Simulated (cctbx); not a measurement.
# Bonding in the diffraction of BiH₃

BiH₃, hexagonal, space group P6₃/mmc (No. 194), a = 3.828 Å and c = 6.300 Å. Static structure factors of the conventional cell, from a density by PBE in GPAW (a 550 eV cutoff and 7 × 7 × 4 k-points), are set against those of free spherical atoms at the same places. The cell and the atoms were relaxed with PBE first. The right panel gives the relative changes of the structure factors for X-rays and for electrons, without the weakest reflections.

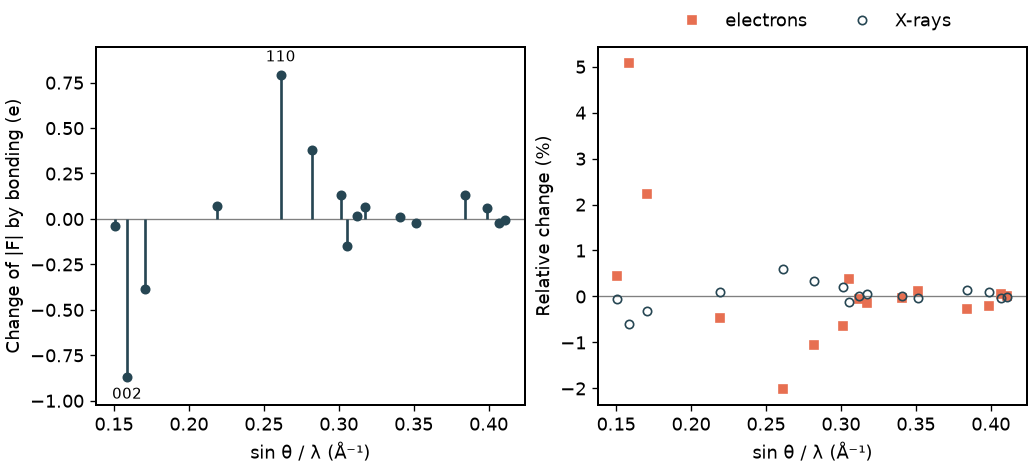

Among the reflections shown the largest change is on 002: |F| goes from 145.02 to 144.15 e, a change of −0.6 %. Electrons feel the nuclei and the electrons together, and at low angles the two nearly cancel, so the same change of density weighs more: for electrons the structure factor of 002 changes by 5.1 %, for X-rays by −0.6 %.

| reflection | d (Å) | free atoms (e) | crystal (e) | change (e) |
| --- | --- | --- | --- | --- |
| 100 | 3.315 | 74.25 | 74.21 | −0.039 |
| 002 | 3.150 | 145.02 | 144.15 | −0.871 |
| 101 | 2.933 | 124.82 | 124.44 | −0.384 |
| 102 | 2.283 | 69.06 | 69.14 | 0.072 |
| 110 | 1.914 | 132.39 | 133.18 | 0.792 |
| 103 | 1.774 | 111.31 | 111.69 | 0.379 |
| 200 | 1.657 | 62.29 | 62.42 | 0.133 |
| 112 | 1.636 | 123.17 | 123.02 | −0.150 |

The structure is taken as given: this run doesn't tell whether it is the form that the compound takes at room conditions.

Values given without a source come from calculations.

Measured cost of this study's runs, whether or not they are used above (BiH3), on shared hosts:

| program | run | level | atoms | k-mesh | cutoff | hardware | wall time |
| --- | --- | --- | --- | --- | --- | --- | --- |
| GPAW | SCF and density | PBE | 8 | 7×7×4 | 550 eV | 4 MPI ranks of Arm Neoverse V2 | 9.5 s |
| cctbx | structure factors | – | – | – | – | 1 thread of Arm Neoverse V2 | 0.65 s |

Each time is that of one step. Some steps read the files of earlier runs, which need not all be listed here.
